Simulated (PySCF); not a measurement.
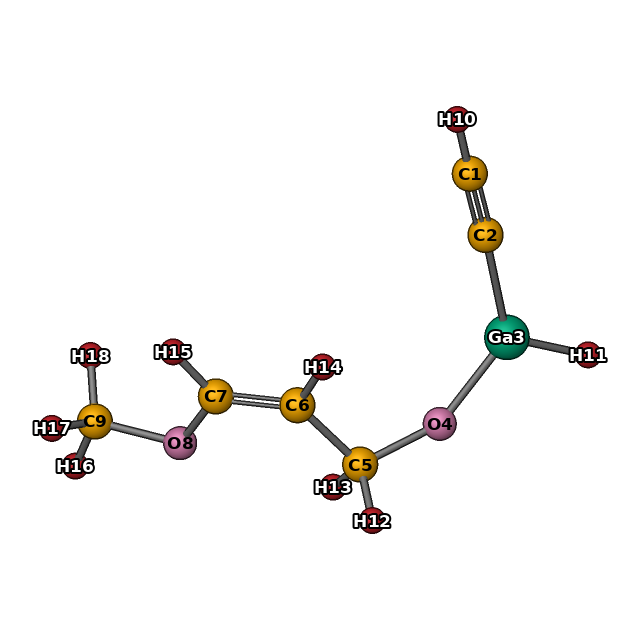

The questions are on isotropic NMR shieldings of the C atoms. The geometry was computed by an optimisation with GFN2-xTB. No frequency run is at hand to confirm it as a minimum. Method: GIAO PBE0/pcSseg-1 NMR shielding, non-relativistic, gas phase (PySCF 2.14.0).

Give the isotropic NMR shieldings of the C atoms atom by atom.

```
atom  σ (ppm)
  C1     87.1
  C2     90.8
  C5    118.2
  C6     69.7
  C7     34.8
  C9    126.6
```

The geometry is semi-empirical. Around Ga such bond lengths and angles can be off by a tenth of an ångström or more and by several degrees, and values that hang on the shape move with them.

Time and hardware: the PBE0/pcSseg-1 NMR shielding run behind this (18 atoms in its input) took 1.8 min of wall time on one thread of Arm Neoverse N1, with a peak memory of 1.1 GiB. The host was shared with other jobs.
